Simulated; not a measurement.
# Density of states of amorphous (GeTe)₁₈(Sb₂Te₃)₇ by PBE and r²SCAN

Amorphous (GeTe)₁₈(Sb₂Te₃)₇. The cell has 71 atoms. It was melted and quenched with a machine-learned potential, then relaxed with PBE. The same atoms were then run with PBE and r²SCAN, each at the Γ point alone. Each curve has its zero at its own highest filled level.

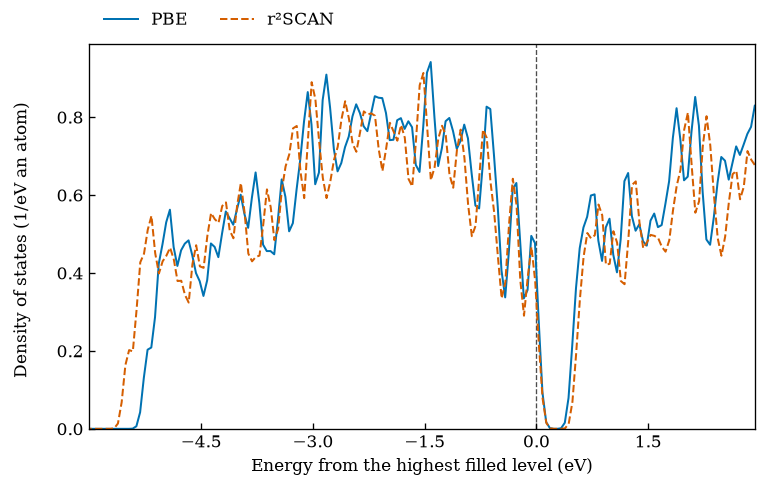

```
functional  gap (eV)
       PBE      0.51
    r²SCAN      0.57
```

From PBE to r²SCAN the gap grows by 0.06 eV, from 0.51 to 0.57 eV. Spin–orbit coupling is left out.

Unless a measurement is named, the values are calculated.

Wall times of the underlying runs (SCF and DOS, Ge18Sb14Te39, 71 atoms, k-mesh 1×1×1), all on 4 threads of Arm Neoverse V2, shared host:

| level | cutoff | wall time |
| --- | --- | --- |
| PBE+D3(BJ) | 420 eV | 38 s |
| r2SCAN+D3(BJ) | 500 eV | 84 s |
